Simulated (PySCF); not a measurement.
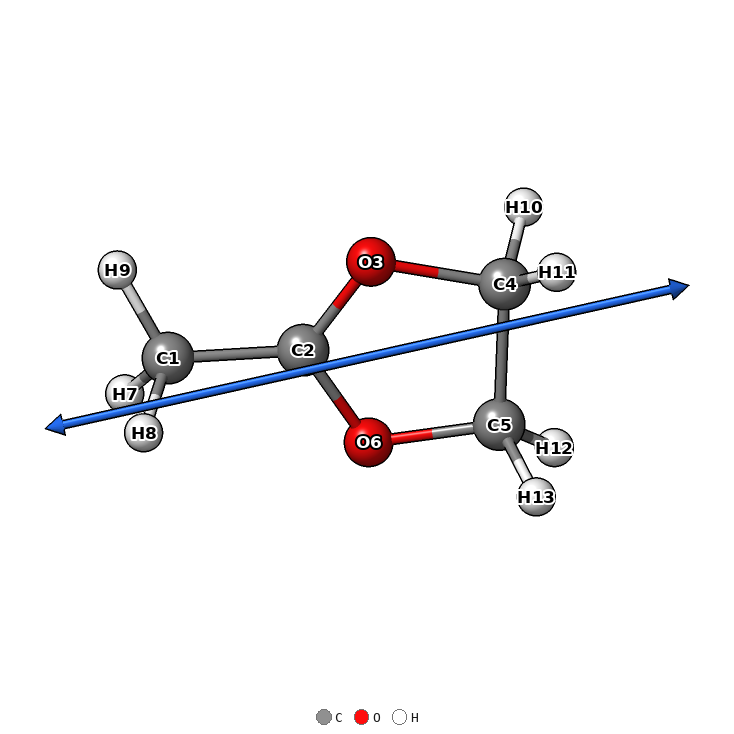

The double arrow shows the direction of the transition dipole to excited singlet state 4 (its length means nothing). The species has charge +1 and is a spin singlet. Geometry: a frame of a GFN2-xTB molecular-dynamics simulation, not a minimum. Properties computed with TDDFT PBE0/def2-SVPD, vertical, gas phase, core orbitals frozen in the response (PySCF 2.14.0).

Question. How is the transition polarised?

Answer. Nearly parallel to the C5–O6 bond.

Question. Where does the transition lie, and how strong is it?

Answer. 8.08 eV (153 nm), oscillator strength 0.095, mainly HOMO−4 → LUMO (weight 0.52); transition dipole 1.76 D.

Time and hardware: the TDDFT PBE0/def2-SVPD run behind this (13 atoms in its input) took 11 s on one thread of AMD EPYC 9R14, with a peak memory of 0.76 GiB. The host was shared with other jobs, which can slow a run.
